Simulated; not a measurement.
# ScBePb3: what a guessed cell relaxes into, part 2 of 3

Aim: relax a trial structure of ScBePb3 and see where it ends.

DFT PBE, scalar-relativistic, plane waves, PAW. Earlier steps stand in the parts before.

## Step 3: Coarse relaxation

File input.yaml:

```yaml
crystal:
  lattice:
    - [4.61314322, 0.0, 0.0]
    - [0.0, 4.61314322, 0.0]
    - [0.0, 0.0, 4.61314322]
  atoms:
    - { symbol: Sc, position: [0.0, 0.0, 0.0] }
    - { symbol: Be, position: [0.5, 0.5, 0.5] }
    - { symbol: Pb, position: [0.5, 0.5, 0.0] }
    - { symbol: Pb, position: [0.0, 0.5, 0.5] }
    - { symbol: Pb, position: [0.5, 0.0, 0.5] }
basis:
  ecutwfc: 420
kpoints:
  mp_grid: { grid: [4, 4, 4] }
hamiltonian:
  xc: pbe
scf:
  occupations: { method: gaussian, width: 0.1 }
  lower_state_search: "off"
output:
  forces: true
  stress: true
  eigenvalues: true
relax:
  adjacent_minimum: "off"
  f_tol: 0.04
  max_steps: 70
  cell: { stress_tol: 0.4 }
```

On the command line:

```sh
$ dft run input.yaml --threads 1 --pin off --max-ram 2048MiB --backend cpu --events-out ev --progress --plain --runs-dir out
```

The log of the run:

```text
Warning: RAYON_NUM_THREADS=1 ignored (pool sized by the plan → 1); use --threads N
Engine: dft, aarch64-unknown-linux-gnu
Pseudopotentials: kind: paw
Pseudopotential: Sc, paw, valence charge 11, recommended cutoff 420 eV (normal), Sc.paw
Pseudopotential: Be, paw, valence charge 2, recommended cutoff 420 eV (normal), Be.paw
Pseudopotential: Pb, paw, valence charge 14, recommended cutoff 420 eV (normal), Pb.paw
Functional definition: PBE
  parameter kappa = 0.804
  parameter beta = 0.06672455060314922
  exchange = pbe_x(kappa = kappa, mu = beta*pi^2/3)
  correlation = pbe_c(beta = beta)
Crystal: 5 atoms, lattice volume = 98.173 Å³
Basis set: ecut = 420 eV, 1935 PW (Γ), exchange–correlation on 64×64×64 points (8 copies of the dense FFT grid, shifted against one another)
Bands: 33, of which v1, the nominal top of the filled ones, is band 28 counted from 1 (27 counted from 0)
Symmetry: 48 space group operations
Space group: Pm-3m (ITA 221), of the structure as read, at distance tolerance 4.6e-5 Å
k-points: 10 of 64
Non-local potential: Sc, projectors of the file, l = 0: 3, l = 1: 2, l = 2: 3, l = 3: 1
Non-local potential: Be, projectors of the file, l = 0: 2, l = 1: 2, l = 2: 1
Non-local potential: Pb, projectors of the file, l = 0: 2, l = 1: 2, l = 2: 2, l = 3: 2
PAW form: soft (Blöchl's): semilocal exchange-correlation on the pseudo side does not see the compensation charge
PAW one-centre angular grid: Sc, 590 points (default); XC on 64 Gauss nodes
PAW one-centre angular grid: Be, 110 points (default); XC on 64 Gauss nodes
PAW one-centre angular grid: Pb, 590 points (default); XC on 64 Gauss nodes
Initial density: superposition of atomic densities (neutral atoms: chi_scale 0, normalization atom), corrected by the library's trained network
Initial wavefunctions: pseudopotential atomic-orbital guess
Functional: x = pbe(κ = 0.804, μ = 0.2195149727645171), c = pbe(β = 0.06672455060314922)
SCF iter   1: F=—  HF=-37943.580848 eV  |F-HF|=—  |Δ(HF+E_count)|=         —  Δρ=5.31e-3  dr2=8.20e-2  ethr=1.77e-3  ⟨swp⟩=8.8  Hψ=1722  notcnv=0
preconditioner: auto → Resta (q_TF=auto, 2.477 Å⁻¹)  ε∞=4.3  [insulator: Δε(μ)=0.263 eV  Ē_g=14.173 eV  σ=0.100 eV  W_gap=0.82  n_scr=26 (ndim 8)  ℏωp=25.7 eV  f_vac=0.000  D(μ)=2.29/eV (n_scr^D=18)  ε∞_Penn≈4.3]
SCF iter   2: F=—  HF=-37943.561547 eV  |F-HF|=—  |Δ(HF+E_count)|=   1.93e-2  Δρ=3.19e-3  dr2=1.78e-2  ethr=1.49e-4  ⟨swp⟩=2.1  Hψ=453  notcnv=0  defer=2
SCF iter   3: F=—  HF=-37943.556689 eV  |F-HF|=—  |Δ(HF+E_count)|=   4.86e-3  Δρ=9.15e-4  dr2=1.14e-3  ethr=3.24e-5  ⟨swp⟩=2.0  Hψ=440  notcnv=0  defer=2
SCF iter   4: F=—  HF=-37943.556515 eV  |F-HF|=—  |Δ(HF+E_count)|=   1.75e-4  Δρ=2.16e-4  dr2=6.56e-5  ethr=2.07e-6  ⟨swp⟩=2.0  Hψ=366  notcnv=0  defer=2
SCF iter   5: F=—  HF=-37943.556496 eV  |F-HF|=—  |Δ(HF+E_count)|=   1.86e-5  Δρ=5.18e-5  dr2=2.64e-6  ethr=1.19e-7  ⟨swp⟩=2.0  Hψ=593  notcnv=0  defer=3
SCF iter   6: F=—  HF=-37943.556496 eV  |F-HF|=—  |Δ(HF+E_count)|=   1.46e-8  Δρ=1.06e-5  dr2=2.11e-7  ethr=4.80e-9  ⟨swp⟩=2.6  Hψ=621  notcnv=0  defer=3
SCF iter   7: F=-37943.556496 eV  HF=-37943.556496 eV  |F-HF|=2.71e-9  |Δ(HF+E_count)|=   1.97e-8  Δρ=1.49e-6  dr2=3.83e-9  ethr=1.82e-10  ⟨swp⟩=9.6  Hψ=1438  notcnv=0
SCF 1 converged in 7 iterations: F = -37943.556496 eV  dr2 = 3.83e-9
relax step   1: F+E_penalty+E_count = -37943.55649593 eV  Δ(F+E_penalty+E_count) = +0.000e0 eV  max|allowed force component| = 1.044e-28 eV/Å  Δτ_max = 0.0000 Å  P = +26.853 GPa  Ω = 98.173 Å³  (7 SCF iters, dr2 threshold 1.00e-7 eV, accepted)
Crystal: 5 atoms, lattice volume = 113.242 Å³
Basis set: ecut = 420 eV, 2205 PW (Γ), exchange–correlation on 64×64×64 points (8 copies of the dense FFT grid, shifted against one another)
Initial density: handed on by an earlier stage of this run
Initial wavefunctions: those handed on with the density
iter 1 solved again at ethr=9.89e-4 eV; its pass at ethr=3.10e-3 eV (dr2=5.44e-1 eV) is discarded
SCF iter   1: F=—  HF=-37945.355367 eV  |F-HF|=—  |Δ(HF+E_count)|=         —  Δρ=1.43e-2  dr2=5.45e-1  ethr=9.89e-4  ⟨swp⟩=1.1  Hψ=2064  notcnv=0
preconditioner: auto → Kerker (q_TF=auto, 2.419 Å⁻¹)  [metal: Δε(μ)=0.012 eV  Ē_g=14.044 eV  σ=0.100 eV  W_gap=0.07  n_scr=26 (ndim 8)  ℏωp=23.9 eV  f_vac=0.000  D(μ)=4.71/eV (n_scr^D=32)]
SCF iter   2: F=—  HF=-37945.249214 eV  |F-HF|=—  |Δ(HF+E_count)|=   1.06e-1  Δρ=5.77e-3  dr2=6.25e-2  ethr=9.89e-4  ⟨swp⟩=3.0  Hψ=493  notcnv=0
SCF iter   3: F=—  HF=-37945.233589 eV  |F-HF|=—  |Δ(HF+E_count)|=   1.56e-2  Δρ=2.69e-3  dr2=1.59e-2  ethr=1.14e-4  ⟨swp⟩=2.0  Hψ=434  notcnv=0
SCF iter   4: F=—  HF=-37945.228779 eV  |F-HF|=—  |Δ(HF+E_count)|=   4.81e-3  Δρ=4.11e-4  dr2=1.77e-4  ethr=2.88e-5  ⟨swp⟩=2.1  Hψ=453  notcnv=0
SCF iter   5: F=—  HF=-37945.229010 eV  |F-HF|=—  |Δ(HF+E_count)|=   2.32e-4  Δρ=1.26e-4  dr2=3.01e-5  ethr=3.22e-7  ⟨swp⟩=2.2  Hψ=563  notcnv=0
SCF iter   6: F=—  HF=-37945.229011 eV  |F-HF|=—  |Δ(HF+E_count)|=   4.63e-7  Δρ=3.37e-5  dr2=1.32e-6  ethr=5.48e-8  ⟨swp⟩=2.0  Hψ=389  notcnv=0
SCF iter   7: F=-37945.229011 eV  HF=-37945.229011 eV  |F-HF|=3.91e-9  |Δ(HF+E_count)|=   4.84e-8  Δρ=6.82e-6  dr2=5.90e-8  ethr=9.09e-10  ⟨swp⟩=7.5  Hψ=1387  notcnv=0
SCF 2 converged in 7 iterations: F = -37945.229011 eV  dr2 = 5.90e-8
relax step   2: F+E_penalty+E_count = -37945.22901086 eV  Δ(F+E_penalty+E_count) = -1.673e0 eV  max|allowed force component| = 5.451e-29 eV/Å  Δτ_max = 0.0000 Å  P = +10.616 GPa  Ω = 113.242 Å³  energy of the carried Pulay correction = -2.565e-3 eV  (7 SCF iters, dr2 threshold 5.00e-7 eV, accepted)
Crystal: 5 atoms, lattice volume = 125.830 Å³
Basis set: ecut = 420 eV, 2517 PW (Γ), exchange–correlation on 64×64×64 points (8 copies of the dense FFT grid, shifted against one another)
iter 1 solved again at ethr=4.96e-4 eV; its pass at ethr=3.10e-3 eV (dr2=2.73e-1 eV) is discarded
SCF iter   1: F=—  HF=-37945.799897 eV  |F-HF|=—  |Δ(HF+E_count)|=         —  Δρ=9.48e-3  dr2=2.74e-1  ethr=4.96e-4  ⟨swp⟩=1.0  Hψ=2010  notcnv=0
preconditioner: auto → Resta (q_TF=auto, 2.377 Å⁻¹)  ε∞=3.8  [insulator: Δε(μ)=0.127 eV  Ē_g=13.613 eV  σ=0.100 eV  W_gap=0.61  n_scr=26 (ndim 8)  ℏωp=22.7 eV  f_vac=0.000  D(μ)=2.70/eV (n_scr^D=18)  ε∞_Penn≈3.8]
SCF iter   2: F=—  HF=-37945.747656 eV  |F-HF|=—  |Δ(HF+E_count)|=   5.22e-2  Δρ=3.31e-3  dr2=3.21e-2  ethr=4.96e-4  ⟨swp⟩=2.4  Hψ=415  notcnv=0
preconditioner: auto → Kerker (q_TF=auto, 2.377 Å⁻¹)  [metal: Δε(μ)=0.029 eV  Ē_g=13.437 eV  σ=0.100 eV  W_gap=0.16  n_scr=26 (ndim 8)  ℏωp=22.7 eV  f_vac=0.000  D(μ)=3.47/eV (n_scr^D=26)]
SCF iter   3: F=—  HF=-37945.740741 eV  |F-HF|=—  |Δ(HF+E_count)|=   6.91e-3  Δρ=8.45e-4  dr2=9.60e-4  ethr=5.83e-5  ⟨swp⟩=2.2  Hψ=398  notcnv=0
SCF iter   4: F=—  HF=-37945.740671 eV  |F-HF|=—  |Δ(HF+E_count)|=   7.08e-5  Δρ=2.17e-4  dr2=1.13e-4  ethr=1.75e-6  ⟨swp⟩=2.2  Hψ=592  notcnv=0
SCF iter   5: F=—  HF=-37945.741198 eV  |F-HF|=—  |Δ(HF+E_count)|=   5.28e-4  Δρ=4.05e-5  dr2=2.88e-6  ethr=2.05e-7  ⟨swp⟩=2.1  Hψ=380  notcnv=0
SCF iter   6: F=—  HF=-37945.741199 eV  |F-HF|=—  |Δ(HF+E_count)|=   8.04e-7  Δρ=1.45e-5  dr2=5.31e-7  ethr=9.09e-10  ⟨swp⟩=7.9  Hψ=1517  notcnv=0
SCF iter   7: F=-37945.741199 eV  HF=-37945.741199 eV  |F-HF|=1.05e-8  |Δ(HF+E_count)|=   1.28e-9  Δρ=3.39e-6  dr2=2.52e-8  ethr=9.09e-10  ⟨swp⟩=4.2  Hψ=994  notcnv=0
SCF 3 converged in 7 iterations: F = -37945.741199 eV  dr2 = 2.52e-8
relax step   3: F+E_penalty+E_count = -37945.74119895 eV  Δ(F+E_penalty+E_count) = -5.122e-1 eV  max|allowed force component| = 2.515e-29 eV/Å  Δτ_max = 0.0000 Å  P = +3.079 GPa  Ω = 125.830 Å³  energy of the carried Pulay correction = -4.445e-3 eV  (7 SCF iters, dr2 threshold 5.00e-7 eV, accepted)
Crystal: 5 atoms, lattice volume = 131.810 Å³
Basis set: ecut = 420 eV, 2553 PW (Γ), exchange–correlation on 64×64×64 points (8 copies of the dense FFT grid, shifted against one another)
iter 1 solved again at ethr=8.25e-5 eV; its pass at ethr=3.10e-3 eV (dr2=4.54e-2 eV) is discarded
SCF iter   1: F=—  HF=-37945.815723 eV  |F-HF|=—  |Δ(HF+E_count)|=         —  Δρ=3.84e-3  dr2=4.72e-2  ethr=8.25e-5  ⟨swp⟩=1.8  Hψ=1762  notcnv=0
preconditioner: auto → Kerker (q_TF=auto, 2.358 Å⁻¹)  [metal: Δε(μ)=0.089 eV  Ē_g=13.346 eV  σ=0.100 eV  W_gap=0.47  n_scr=26 (ndim 8)  ℏωp=22.2 eV  f_vac=0.000  D(μ)=2.94/eV (n_scr^D=18)]
SCF iter   2: F=—  HF=-37945.808727 eV  |F-HF|=—  |Δ(HF+E_count)|=   7.00e-3  Δρ=1.85e-3  dr2=1.17e-2  ethr=8.25e-5  ⟨swp⟩=1.6  Hψ=339  notcnv=0
SCF iter   3: F=—  HF=-37945.806295 eV  |F-HF|=—  |Δ(HF+E_count)|=   2.43e-3  Δρ=2.91e-4  dr2=1.66e-4  ethr=2.12e-5  ⟨swp⟩=2.1  Hψ=386  notcnv=0
SCF iter   4: F=—  HF=-37945.806866 eV  |F-HF|=—  |Δ(HF+E_count)|=   5.72e-4  Δρ=6.90e-5  dr2=1.29e-5  ethr=3.02e-7  ⟨swp⟩=2.4  Hψ=480  notcnv=0
SCF iter   5: F=—  HF=-37945.806866 eV  |F-HF|=—  |Δ(HF+E_count)|=   7.89e-7  Δρ=1.68e-5  dr2=5.19e-7  ethr=2.35e-8  ⟨swp⟩=2.1  Hψ=402  notcnv=0
SCF iter   6: F=-37945.806866 eV  HF=-37945.806866 eV  |F-HF|=8.38e-9  |Δ(HF+E_count)|=   1.21e-7  Δρ=5.09e-6  dr2=6.08e-8  ethr=9.09e-10  ⟨swp⟩=6.3  Hψ=1305  notcnv=0
SCF 4 converged in 6 iterations: F = -37945.806866 eV  dr2 = 6.08e-8
relax step   4: F+E_penalty+E_count = -37945.80686566 eV  Δ(F+E_penalty+E_count) = -6.567e-2 eV  max|allowed force component| = 1.158e-28 eV/Å  Δτ_max = 0.0000 Å  P = +0.572 GPa  Ω = 131.810 Å³  energy of the carried Pulay correction = -5.268e-3 eV  (6 SCF iters, dr2 threshold 5.00e-7 eV, accepted)
Crystal: 5 atoms, lattice volume = 133.391 Å³
iter 1 solved again at ethr=4.77e-6 eV; its pass at ethr=3.10e-3 eV (dr2=2.62e-3 eV) is discarded
SCF iter   1: F=—  HF=-37945.809370 eV  |F-HF|=—  |Δ(HF+E_count)|=         —  Δρ=9.59e-4  dr2=2.97e-3  ethr=4.77e-6  ⟨swp⟩=2.8  Hψ=1783  notcnv=0
preconditioner: auto → Kerker (q_TF=auto, 2.354 Å⁻¹)  [metal: Δε(μ)=0.055 eV  Ē_g=13.243 eV  σ=0.100 eV  W_gap=0.30  n_scr=26 (ndim 8)  ℏωp=22.0 eV  f_vac=0.000  D(μ)=3.27/eV (n_scr^D=18)]
SCF iter   2: F=—  HF=-37945.808948 eV  |F-HF|=—  |Δ(HF+E_count)|=   4.22e-4  Δρ=4.57e-4  dr2=7.12e-4  ethr=4.77e-6  ⟨swp⟩=1.7  Hψ=340  notcnv=0
SCF iter   3: F=—  HF=-37945.808803 eV  |F-HF|=—  |Δ(HF+E_count)|=   1.45e-4  Δρ=6.49e-5  dr2=9.57e-6  ethr=1.29e-6  ⟨swp⟩=2.0  Hψ=377  notcnv=0
SCF iter   4: F=—  HF=-37945.809409 eV  |F-HF|=—  |Δ(HF+E_count)|=   6.06e-4  Δρ=1.25e-5  dr2=3.11e-7  ethr=9.09e-10  ⟨swp⟩=6.2  Hψ=1649  notcnv=0
iter 5 did not close the SCF: its close was put off for the readings that it lacked (scf_convergence_deferred on its scf_iter line)
SCF iter   5: F=-37945.809409 eV  HF=-37945.809409 eV  |F-HF|=0.00e0  |Δ(HF+E_count)|=   3.71e-8  Δρ=4.25e-6  dr2=3.76e-8  ethr=5.65e-10  ⟨swp⟩=2.1  Hψ=381  notcnv=0
SCF iter   6: F=-37945.809409 eV  HF=-37945.809409 eV  |F-HF|=1.57e-9  |Δ(HF+E_count)|=   4.45e-9  Δρ=1.16e-6  dr2=3.75e-9  ethr=6.83e-11  ⟨swp⟩=2.0  Hψ=956  notcnv=0
SCF 5 converged in 6 iterations: F = -37945.809409 eV  dr2 = 3.75e-9
relax step   5: F+E_penalty+E_count = -37945.80940921 eV  Δ(F+E_penalty+E_count) = -2.544e-3 eV  max|allowed force component| = 3.479e-29 eV/Å  Δτ_max = 0.0000 Å  P = -0.008 GPa  Ω = 133.391 Å³  energy of the carried Pulay correction = -5.478e-3 eV  (6 SCF iters, dr2 threshold 5.00e-7 eV, accepted)
Basis set: ecut = 420 eV, 2553 PW (Γ), exchange–correlation on 72×72×72 points (8 copies of the dense FFT grid, shifted against one another)
Initial wavefunctions: pseudopotential atomic-orbital guess (no wavefunctions were taken with the density)
iter 1 solved again at ethr=2.52e-7 eV; its pass at ethr=3.10e-3 eV (dr2=1.38e-4 eV) is discarded
SCF iter   1: F=—  HF=-37945.820052 eV  |F-HF|=—  |Δ(HF+E_count)|=         —  Δρ=2.31e-4  dr2=1.32e-5  ethr=2.52e-7  ⟨swp⟩=3.8  Hψ=2435  notcnv=0
preconditioner: auto → Kerker (q_TF=auto, 2.354 Å⁻¹)  [metal: Δε(μ)=0.041 eV  Ē_g=13.218 eV  σ=0.100 eV  W_gap=0.23  n_scr=26 (ndim 8)  ℏωp=22.0 eV  f_vac=0.000  D(μ)=3.38/eV (n_scr^D=26)]
SCF iter   2: F=—  HF=-37945.820013 eV  |F-HF|=—  |Δ(HF+E_count)|=   3.95e-5  Δρ=1.22e-4  dr2=3.73e-6  ethr=2.40e-8  ⟨swp⟩=2.9  Hψ=581  notcnv=0
SCF iter   3: F=—  HF=-37945.820042 eV  |F-HF|=—  |Δ(HF+E_count)|=   2.90e-5  Δρ=9.71e-6  dr2=4.95e-8  ethr=6.77e-9  ⟨swp⟩=2.0  Hψ=564  notcnv=0
SCF iter   4: F=—  HF=-37945.820042 eV  |F-HF|=—  |Δ(HF+E_count)|=   1.43e-7  Δρ=2.46e-6  dr2=7.20e-9  ethr=8.99e-11  ⟨swp⟩=3.0  Hψ=605  notcnv=0
iter 5 did not close the SCF: its close was put off for the readings that it lacked (scf_convergence_deferred on its scf_iter line)
SCF iter   5: F=-37945.820042 eV  HF=-37945.820042 eV  |F-HF|=1.02e-10  |Δ(HF+E_count)|=   3.75e-9  Δρ=4.41e-7  dr2=3.83e-10  ethr=1.31e-11  ⟨swp⟩=2.0  Hψ=410  notcnv=0
SCF iter   6: F=-37945.820042 eV  HF=-37945.820042 eV  |F-HF|=1.46e-11  |Δ(HF+E_count)|=  2.91e-11  Δρ=9.99e-8  dr2=2.44e-11  ethr=1.00e-12  ⟨swp⟩=2.6  Hψ=1075  notcnv=0
SCF 6 converged in 6 iterations: F = -37945.820042 eV  dr2 = 2.44e-11
relax step   6: F+E_penalty+E_count = -37945.82004185 eV  Δ(F+E_penalty+E_count) = -1.063e-2 eV  max|allowed force component| = 4.878e-29 eV/Å  Δτ_max = 0.0000 Å  P = +0.151 GPa  Ω = 133.391 Å³  stress off target by 1.51e-1 GPa  SCF on the basis re-selected at this cell (its energy is not comparable with the rows above)  (6 SCF iters)
basis re-selected at this cell: Δ(F+E_penalty+E_count) = -1.063e-2 eV, ΔP = +0.160 GPa vs the last step (what re-selecting the basis moved, of the pressure what is left beyond the Pulay correction that the steps carried, after the strain that the cell walked since its last selection, with what the two solves' SCF thresholds leave and, on support functions, any second-order correction that the steps lacked; it is no measure of the basis error at this ecutwfc). The dense FFT grid was sized anew with the basis: this SCF ran on 36×36×36 points, the steps before it on 32×32×32, so part of this shift can come from that change (see relax.cell in the input reference). This SCF's stress stands 1.51e-1 GPa from its target on what of the cell is left free (relax.cell.stress_tol is 4.00e-1 GPa) and its largest allowed force component is 4.88e-29 eV/Å (relax.f_tol is 4.00e-2 eV/Å): within both
SCF converged after 6 iterations
Free energy (F): -37945.820042 eV
Harris-Foulkes:  -37945.820042 eV  (|F-HF|=1.46e-11)
Internal energy: -37945.803143 eV  (E = F + TS)
E sigma→0 (E₀):  -37945.811593 eV
Entropy (-TS):   -0.016899 eV (-3.380 meV/atom)
Fermi energy:    9.537171 eV
--- Per-component energies (eV) ---
  E_band       = -328.030663
  E_kinetic    = 1147.185934
  E_local      = -4188.712728  (includes V_loc(G=0)·N_el)
  E_nonlocal   = 1137.443807
  E_hartree    = 1624.335064
  E_xc         = -783.729160
  E_vxc        = -544.238336  (∫ρ·V_xc dr)
  E_paw        = -32235.503607  (= ΣΔE_a)
  E_vpaw       = -1128.379391  (= ΣTr[D̂ρ^β])
  E_aug_tail   = 0.000169  (compensation charges beyond the density's cutoff)
  E_ewald      = -4646.822622
  E_smearing   = -0.016899  (= −TS)
  E_closure    = 0.000000  (closes the sum)
  Σ components = -37945.820042   (vs F -37945.820042, Δ=0.00e0)
--- Forces (eV/Å), atoms counted from 1 ---
  atom   1  Sc    -0.00000000    -0.00000000    -0.00000000
  atom   2  Be    -0.00000000     0.00000000    -0.00000000
  atom   3  Pb     0.00000000    -0.00000000    -0.00000000
  atom   4  Pb     0.00000000    -0.00000000     0.00000000
  atom   5  Pb    -0.00000000     0.00000000    -0.00000000
  max |Σ_I F_I| component: 5.06e-29 eV/Å
--- Stress (GPa, compression-positive) ---
        0.151146       0.000000       0.000000
        0.000000       0.151146      -0.000000
        0.000000      -0.000000       0.151146
  P = ⅓ Tr σ = 0.1511 GPa (1.511 kbar)
--- Band table (eV; the first three rows and the last of 10) ---
  k-point 0: bands = ["-41.2235", "-19.8232", "-19.8232", "-19.8232", "-7.4709", "-7.3245", "-7.3245", "-7.3245", "-7.1943", "-7.1943", "-7.1738", "-7.1738", "-7.1298", "-7.1298", "-7.1298", "-7.0129", "-6.9980", "-6.9980", "-6.9980", "-1.4818", "2.6098", "2.6098", "5.9346", "5.9346", "5.9346", "9.1676", "10.2886", "10.2886", "10.2967", "10.2967", "10.2967", "11.3525", "11.3525"]
  k-point 1: bands = ["-41.2235", "-19.8239", "-19.8233", "-19.8233", "-7.4331", "-7.3189", "-7.2816", "-7.2816", "-7.2143", "-7.1872", "-7.1773", "-7.1661", "-7.1354", "-7.1307", "-7.1307", "-7.0474", "-7.0474", "-7.0339", "-6.9980", "-1.1789", "1.5518", "2.6808", "6.1917", "6.1917", "6.9041", "9.2457", "9.7716", "9.8269", "9.8269", "10.3084", "10.3586", "10.5656", "10.6323"]
  k-point 2: bands = ["-41.2235", "-19.8245", "-19.8233", "-19.8233", "-7.3722", "-7.3129", "-7.2738", "-7.1862", "-7.1862", "-7.1844", "-7.1743", "-7.1645", "-7.1645", "-7.1414", "-7.1313", "-7.1162", "-7.1162", "-7.0680", "-6.9980", "-0.6133", "0.4768", "2.7573", "6.5209", "6.5209", "8.2757", "8.3066", "8.6157", "9.3897", "9.3897", "10.0747", "10.0747", "10.3203", "10.4737"]
  k-point 9: bands = ["-41.2235", "-19.8241", "-19.8241", "-19.8241", "-7.3401", "-7.3401", "-7.3401", "-7.2255", "-7.2186", "-7.2186", "-7.2186", "-7.1532", "-7.1532", "-7.1532", "-7.1037", "-7.1037", "-7.0160", "-7.0160", "-7.0160", "1.0902", "1.0902", "1.0902", "3.4102", "6.5139", "6.5139", "6.5139", "9.6493", "10.6125", "10.6125", "10.6477", "10.6477", "10.6477", "13.7077"]
--- Relaxed structure (5 steps of the walk, 5 accepted, 1 SCFs on fresh bases) ---
  F+E_penalty+E_count = -37945.82004185 eV   max|allowed force component| = 4.878e-29 eV/Å   (the final SCF, on the basis selected at the relaxed cell)
  cell:  # Å, volume = 133.3910 Å³
    - [5.109466469758891, 3.145685575832485e-33, -9.62964972193618e-34]
    - [3.659266894335748e-33, 5.109466469758891, -9.62964972193618e-34]
    - [-1.4765462906968809e-33, -9.62964972193618e-34, 5.109466469758891]
  atoms:
    - { symbol: Sc, position: [-7.909432439104741e-37, -2.283135138314572e-37, 5.436036015610583e-39] }
    - { symbol: Be, position: [0.5, 0.5, 0.5] }
    - { symbol: Pb, position: [0.5, 0.5, -2.1744144106750528e-38] }
    - { symbol: Pb, position: [1.125259460781093e-36, 0.5, 0.5] }
    - { symbol: Pb, position: [0.5, -1.1959279316244585e-37, 0.5] }
```

It took 12 s on 1 thread of Arm Neoverse V2, shared host; peak memory 0.39 GiB.

Relaxation path:

```csv
step,energy from step 1 (eV/cell),largest force component (eV/Å),pressure (GPa),volume (Å³)
1,0.0000,0.0000,26.85,98.17
2,-1.6725,0.0000,10.62,113.24
3,-2.1847,0.0000,3.08,125.83
4,-2.2504,0.0000,0.57,131.81
5,-2.2529,0.0000,-0.01,133.39
6,-2.2635,0.0000,0.15,133.39
```

Step 1 is the start. Step 6 repeats the geometry before it on a plane-wave basis chosen anew for that cell, so its energy need not be comparable with the rows above.

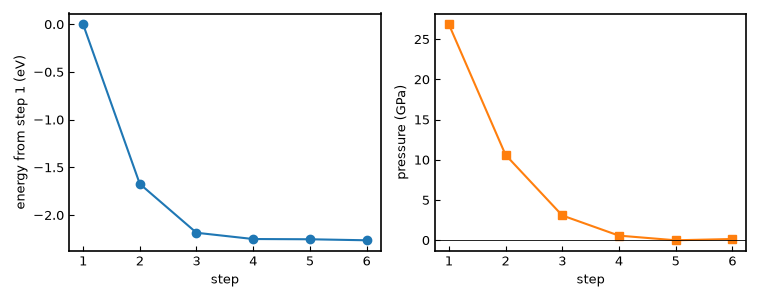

Energy and pressure along the relaxation.

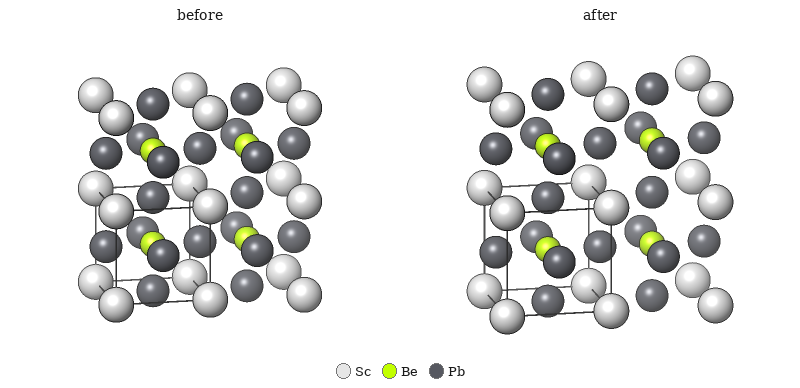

The structure before (left) and after (right) the relaxation, drawn at the same scale.

|  | before | after | change |
| --- | --- | --- | --- |
| a (Å) | 4.613 | 5.109 | +10.8 % |
| b (Å) | 4.613 | 5.109 | +10.8 % |
| c (Å) | 4.613 | 5.109 | +10.8 % |
| volume (Å³/atom) | 19.63 | 26.68 | +35.9 % |
| shortest distance (Å) | 2.307 | 2.555 | +10.8 % |
| space group (0.01 Å) | Pm-3m | Pm-3m | same |

The run keeps the 48 symmetry operations of the start, so it could not have lowered the symmetry.

(Continued in part 3 of 3.)
